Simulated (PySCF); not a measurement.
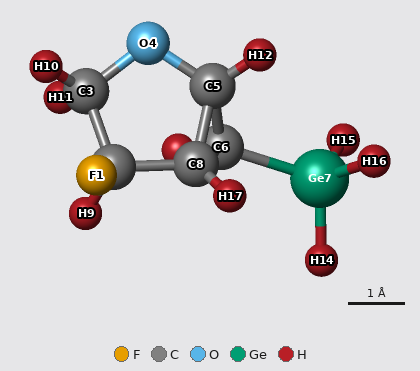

The structure as given in the input (ball-and-stick view, seen at a tilt; atoms are numbered from 1 in the order of the input). Sticks mark near contacts. Bond lengths as drawn: C–C 1.49 to 1.54 Å, C–F 1.38 Å, C–Ge 1.95 Å, C–H 1.08 to 1.10 Å, C–O 1.39 to 1.42 Å and Ge–H 1.49 Å.

**C₅H₉FGeO: single-point calculation**

- system: C₅H₉FGeO
- method: PBE0/def2-SVP single-point energy, IEF-PCM benzene (PySCF 2.14.0)

The geometry comes from this level: GFN2-xTB.

### Log
```
coarse grid: 66048 points
cycle   1  E = -2446.6646837978  dE =  6.511e-01  |g| = 7.498e-01  |ddm| = 4.436e+00
cycle   2  E = -2446.5897032902  dE =  7.498e-02  |g| = 1.006e+00  |ddm| = 1.866e+00
cycle   3  E = -2446.7563224154  dE = -1.666e-01  |g| = 9.282e-02  |ddm| = 1.181e+00
cycle   4  E = -2446.7576421582  dE = -1.320e-03  |g| = 4.080e-02  |ddm| = 1.118e-01
cycle   5  E = -2446.7579465170  dE = -3.044e-04  |g| = 5.893e-03  |ddm| = 4.363e-02
cycle   6  E = -2446.7579531434  dE = -6.626e-06  |g| = 2.764e-03  |ddm| = 9.047e-03
final grid: 140240 points
cycle   7  E = -2446.7579328071  dE =  1.302e-06  |g| = 3.656e-03  |ddm| = 6.896e-03
cycle   8  E = -2446.7579300124  dE =  2.795e-06  |g| = 5.053e-03  |ddm| = 9.090e-03
cycle   9  E = -2446.7579357510  dE = -5.739e-06  |g| = 3.007e-04  |ddm| = 5.365e-03
cycle  10  E = -2446.7579357651  dE = -1.408e-08  |g| = 2.855e-05  |ddm| = 2.445e-04
cycle  11  E = -2446.7579357653  dE = -1.546e-10  |g| = 7.345e-06  |ddm| = 3.362e-05
```

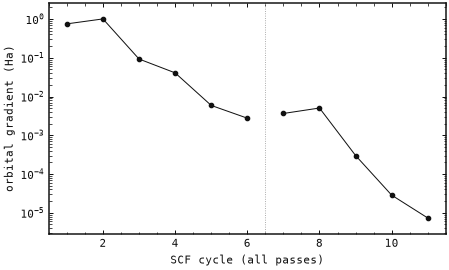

Convergence of the self-consistent field: orbital gradient against the SCF cycle. The dotted line marks the change from a coarse to the final integration grid. The first 6 cycles use a coarse grid, the final grid takes over at cycle 7, and the field converges after 11 cycles in all.

```
converged SCF energy = -2446.7579357653
```

This output came from the following input.

### Input file
```
{"job": {"xc": "PBE0", "basis": "def2-SVP", "solvent": "benzene", "kind": "sp"}, "charge": 0, "multiplicity": 1}
F     -1.915488    -1.805509     1.226862
C     -1.369607    -1.110687     0.166063
C     -2.157239     0.186872    -0.098851
O     -1.425872     1.268617     0.448451
C     -0.108407     0.861079     0.653879
C      0.660308     0.278838    -0.502023
Ge     2.604444     0.411483    -0.524542
C      0.012893    -0.620737     0.522962
H     -1.401469    -1.800582    -0.684885
H     -3.135552     0.157495     0.386941
H     -2.299736     0.333219    -1.176475
H      0.379805     1.445714     1.419884
H      0.171465     0.319382    -1.468072
H      3.208748    -0.813843    -1.130305
H      3.053817     1.595237    -1.313452
H      3.115075     0.537964     0.871979
H      0.599818    -1.232510     1.191672
```

The first line tells a small driver script what to run in PySCF; the rest is the geometry in Å.

Launch command:
```bash
OMP_NUM_THREADS=1 python <driver script> task.json out
```

### Results in brief

- outcome: converged
- total energy: −2446.757936 hartree
- HOMO: −6.91 eV
- LUMO: 1.21 eV
- dipole moment: 1.76 D
- hardware: 1 CPU thread, shared host
- wall time: 10 s
- peak memory: 0.91 GiB

Hardware: one thread of AMD EPYC 7B13. The machine was shared with other jobs.
